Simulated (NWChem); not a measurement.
# Run report: BPH5 (charge −1), single-point calculation

- system: BPH5, charge −1, SMILES [BH3-]P
- method: M11/6-311+G**, RKS (NWChem 7.3.0)

The geometry comes from this level: GFN2-xTB.

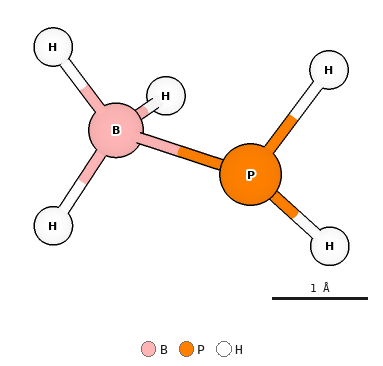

Figure 1. The structure as given in the input (ball-and-stick view, seen at a tilt). Bond lengths as drawn: B–H 1.21 Å, B–P 1.99 Å and H–P 1.38 to 1.39 Å.

**Input**
```
start a
title "BH5P"
memory 2200 mb
charge -1

geometry units angstrom noautosym nocenter noautoz
  B     -0.506120    -0.519900    -0.363840
  P      0.697480     0.300190     0.995330
  H     -1.584360    -0.644230     0.174420
  H     -0.027360    -1.601150    -0.627340
  H     -0.557520     0.205550    -1.330350
  H      0.219110     1.599520     0.971100
  H      1.758760     0.660030     0.180690
end

basis spherical
  B library 6-311+G**
  P library 6-311+G**
  H library 6-311+G**
end

dft
  xc m11
  grid fine
  convergence energy 1e-09
  mulliken
  print low
end

task dft energy
```

Machine: 1 thread of Intel Xeon (Sapphire Rapids), 64 GiB of memory available, shared host.

Run as:
```bash
nwchem a.nw > a.out
```

**What the program printed**
```
Northwest Computational Chemistry Package (NWChem) 7.3.0
             --------------------------------------------------------

           Job information
           ---------------

    nwchem branch   = 7.3.0
    use scalapack   = T
    input           = a.nw
    prefix          = a.
    data base       = ./a.db
    status          = startup
    nproc           =        1

           Memory information
           ------------------

    heap     =     72089596 doubles =      550.0 Mbytes
    stack    =     72089601 doubles =      550.0 Mbytes
    global   =    144179200 doubles =     1100.0 Mbytes (distinct from heap & stack)
    total    =    288358397 doubles =     2200.0 Mbytes
    verify   = yes
    hardfail = no

           Directory information
           ---------------------

  0 permanent = .
  0 scratch   = .

                                NWChem Input Module
                                -------------------

                                       BH5P
                                       ----

 Scaling coordinates for geometry "geometry" by  1.889725989
 (inverse scale =  0.529177249)

                             Geometry "geometry" -> ""
                             -------------------------

 Output coordinates in angstroms (scale by  1.889725989 to convert to a.u.)

  No.       Tag          Charge          X              Y              Z
 ---- ---------------- ---------- -------------- -------------- --------------
    1 B                    5.0000    -0.50612000    -0.51990000    -0.36384000
    2 P                   15.0000     0.69748000     0.30019000     0.99533000
    3 H                    1.0000    -1.58436000    -0.64423000     0.17442000
    4 H                    1.0000    -0.02736000    -1.60115000    -0.62734000
    5 H                    1.0000    -0.55752000     0.20555000    -1.33035000
    6 H                    1.0000     0.21911000     1.59952000     0.97110000
    7 H                    1.0000     1.75876000     0.66003000     0.18069000

      Atomic Mass
      -----------

      B                 11.009310
      P                 30.973760
      H                  1.007825

 Effective nuclear repulsion energy (a.u.)      51.1561577643

            Nuclear Dipole moment (a.u.)
            ----------------------------
        X                 Y               Z
 ---------------- ---------------- ----------------
    14.6269137886     4.0120205546    23.5824008375

            XYZ format geometry
            -------------------
     7
 geometry
 B                    -0.50612000    -0.51990000    -0.36384000
 P                     0.69748000     0.30019000     0.99533000
 H                    -1.58436000    -0.64423000     0.17442000
 H                    -0.02736000    -1.60115000    -0.62734000
 H                    -0.55752000     0.20555000    -1.33035000
 H                     0.21911000     1.59952000     0.97110000
 H                     1.75876000     0.66003000     0.18069000

 ==============================================================================
                                internuclear distances
 ------------------------------------------------------------------------------
       center one      |      center two      | atomic units |  angstroms
 ------------------------------------------------------------------------------
    2 P                |   1 B                |     3.76456  |     1.99212
    3 H                |   1 B                |     2.28944  |     1.21152
    4 H                |   1 B                |     2.28941  |     1.21151
    5 H                |   1 B                |     2.28576  |     1.20957
    6 H                |   2 P                |     2.61690  |     1.38480
    7 H                |   2 P                |     2.61810  |     1.38544
 ------------------------------------------------------------------------------
                         number of included internuclear distances:          6
 ==============================================================================

 ==============================================================================
                                 internuclear angles
 ------------------------------------------------------------------------------
        center 1       |       center 2       |       center 3       |  degrees
 ------------------------------------------------------------------------------
    2 P                |   1 B                |   3 H                |   106.07
    2 P                |   1 B                |   4 H                |   106.08
    2 P                |   1 B                |   5 H                |   108.90
    3 H                |   1 B                |   4 H                |   110.90
    3 H                |   1 B                |   5 H                |   112.26
    4 H                |   1 B                |   5 H                |   112.23
    1 B                |   2 P                |   6 H                |    99.53
    1 B                |   2 P                |   7 H                |    99.70
    6 H                |   2 P                |   7 H                |    90.61
 ------------------------------------------------------------------------------
                            number of included internuclear angles:          9
 ==============================================================================

                      Basis "ao basis" -> "" (spherical)
                      -----
  [basis functions not shown]

 Summary of "ao basis" -> "" (spherical)
 ------------------------------------------------------------------------------
       Tag                 Description            Shells   Functions and Types
 ---------------- ------------------------------  ------  ---------------------
 B                         6-311+G**                10       22   5s4p1d
 P                         6-311+G**                14       30   7s6p1d
 H                         6-311+G**                 4        6   3s1p

                                 NWChem DFT Module
                                 -----------------

                                       BH5P

  int_init: cando_txs set to always be  F
  Caching 1-el integrals
   Time after variat. SCF:      0.4

     ---------------------------------------------
      Total Density - Mulliken Population Analysis
     ---------------------------------------------

    Atom       Charge   Shell Charges
 -----------   ------   -------------------------------------------------------
    1 B    5     5.61   1.12  0.87  0.38  0.66  1.05  0.51  0.77  0.16  0.03  0.05
    2 P   15    14.74   0.79  1.18  0.87  1.11  0.68  1.04  1.89  3.93  0.47  1.63  0.95 -0.07  0.22  0.04
    3 H    1     1.14   0.25  0.57  0.31  0.01
    4 H    1     1.14   0.25  0.57  0.31  0.01
    5 H    1     1.15   0.25  0.57  0.31  0.01
    6 H    1     1.11   0.23  0.56  0.30  0.02
    7 H    1     1.11   0.23  0.56  0.30  0.02
   Time prior to 1st pass:      0.4

           Memory utilization after 1st SCF pass:
           Heap Space remaining (MW):       36.85            36850388
          Stack Space remaining (MW):       72.09            72088956

   convergence    iter        energy       DeltaE   RMS-Dens  Diis-err    time
 ---------------- ----- ----------------- --------- --------- ---------  ------
 d= 0,ls=0.0,diis     1   -368.9943850760 -4.20D+02  1.70D-02  5.96D+00     3.3
 d= 0,ls=0.0,diis     2   -369.1440892777 -1.50D-01  7.42D-03  1.12D+00     6.2
 d= 0,ls=0.0,diis     3   -369.2010600726 -5.70D-02  1.77D-03  1.53D-02     9.2
 d= 0,ls=0.0,diis     4   -369.2023014850 -1.24D-03  4.28D-04  1.76D-04    12.0
 d= 0,ls=0.0,diis     5   -369.2023596946 -5.82D-05  1.69D-04  1.40D-05    15.4
  Resetting Diis
 d= 0,ls=0.0,diis     6   -369.2023660161 -6.32D-06  4.87D-05  9.63D-07    18.9
 d= 0,ls=0.0,diis     7   -369.2023665468 -5.31D-07  1.01D-05  9.96D-08    22.2
 d= 0,ls=0.0,diis     8   -369.2023665821 -3.53D-08  4.41D-06  2.48D-08    25.5
 d= 0,ls=0.0,diis     9   -369.2023665898 -7.67D-09  4.70D-06  5.18D-09    29.0
 d= 0,ls=0.0,diis    10   -369.2023665927 -2.87D-09  5.61D-07  7.24D-11    32.4
 d= 0,ls=0.0,diis    11   -369.2023665927 -2.98D-11  2.09D-07  4.77D-12    35.9

         Total DFT energy =     -369.202366592692
      One electron energy =     -615.172185395312
           Coulomb energy =      224.141967882672
    Exchange-Corr. energy =      -29.328306844315
 Nuclear repulsion energy =       51.156157764263

 Numeric. integr. density =       26.000000954892

     Total iterative time =     35.5s

     ---------------------------------------------
      Total Density - Mulliken Population Analysis
     ---------------------------------------------

    Atom       Charge   Shell Charges
 -----------   ------   -------------------------------------------------------
    1 B    5     5.42   1.13  0.85  0.50  0.58  1.09  0.41  0.69  0.10  0.04  0.03
    2 P   15    14.99   0.79  1.17  0.88  1.10  0.87  0.95  2.05  3.82  0.73  2.00  0.72 -0.13 -0.03  0.08
    3 H    1     1.13   0.26  0.52  0.33  0.01
    4 H    1     1.13   0.26  0.52  0.33  0.01
    5 H    1     1.14   0.27  0.52  0.34  0.01
    6 H    1     1.10   0.26  0.55  0.27  0.02
    7 H    1     1.10   0.26  0.55  0.27  0.02

     -------------------------------------------
      Total Density - Lowdin Population Analysis
     -------------------------------------------

    Atom       Charge   Shell Charges
 -----------   ------   -------------------------------------------------------
    1 B    5     5.75   1.07  0.90  0.46  0.40  1.23  0.30  1.01  0.09  0.17  0.13
    2 P   15    14.86   0.91  1.08  0.91  1.04  0.67  0.55  2.24  3.42  0.97  1.81  0.86  0.11  0.20  0.08
    3 H    1     1.04   0.25  0.47  0.29  0.03
    4 H    1     1.04   0.25  0.47  0.29  0.03
    5 H    1     1.06   0.25  0.48  0.29  0.03
    6 H    1     1.12   0.27  0.53  0.27  0.05
    7 H    1     1.12   0.27  0.53  0.27  0.05

 Task  times  cpu:       35.9s     wall:       35.9s
 Total times  cpu:       35.9s     wall:       35.9s
```

**Key numbers**

| quantity | value |
| --- | --- |
| outcome | converged |
| total energy | −369.202367 hartree |
| wall time | 37 s |
| peak memory | 0.11 GiB |

Settings chosen away from the usual ones: scf_conv set to 1e-09.
